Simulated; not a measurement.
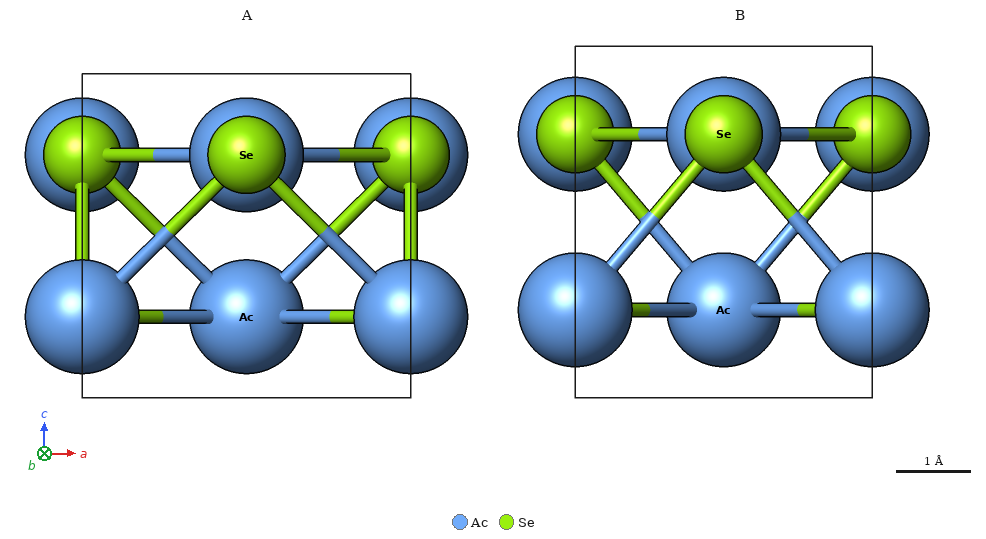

Two geometries of a crystal of AcSe (built on the CrB type) (coarse preliminary run), drawn at one scale. One is the start of a relaxation, the other its converged end. Style: ball-and-stick. Shown: the conventional cell (2 times the calculation's cell), along the b axis. Lengths and directions refer to the drawn axes.

Computed with an electronic-structure code, DFT PBEsol, scalar-relativistic, plane waves, PAW. (plane-wave cutoff 600 eV; k-point mesh 4 × 4 × 4; occupations gaussian; smearing width 0.05 eV; no spin polarisation; cell relaxed at fixed volume; force threshold 0.04 eV/Å; at most 40 steps)

Which one is relaxed?

Structure B is the relaxed one. Over 5 accepted moves (6 points after the start) the energy falls by 575 meV per atom. Largest force component: 3.3 eV/Å at the start, 0.0079 eV/Å at the end. Pressure: 2.49 GPa at the start and 0.95 GPa at the end. At 1 point the geometry stayed and the basis and grid were re-selected for the new cell (energy shift of less than 0.05 meV per atom at most each time). The largest moves relative to the cell, 0.53 Å, are those of Se atoms. Largest moves by element: Se 0.53 Å, Ac 0.16 Å. The drawn cell changes at constant volume: a 4.446 → 4.019 Å (−9.6 %), b 11.748 → 11.978 Å (+2.0 %), c 4.381 → 4.753 Å (+8.5 %). Among the contacts that change: Se–Se 2.657 → 3.519 Å, Ac–Se 3.416 → 3.116 Å, Ac–Se 3.314 → 3.506 Å, Ac–Se 3.264 → 3.125 Å. The space group stays Cmcm (No. 63).

The PBEsol fixed-volume relaxation behind this (4 atoms in its input) took 47 s of wall time on 4 threads (processor not recorded). The program was a development build.
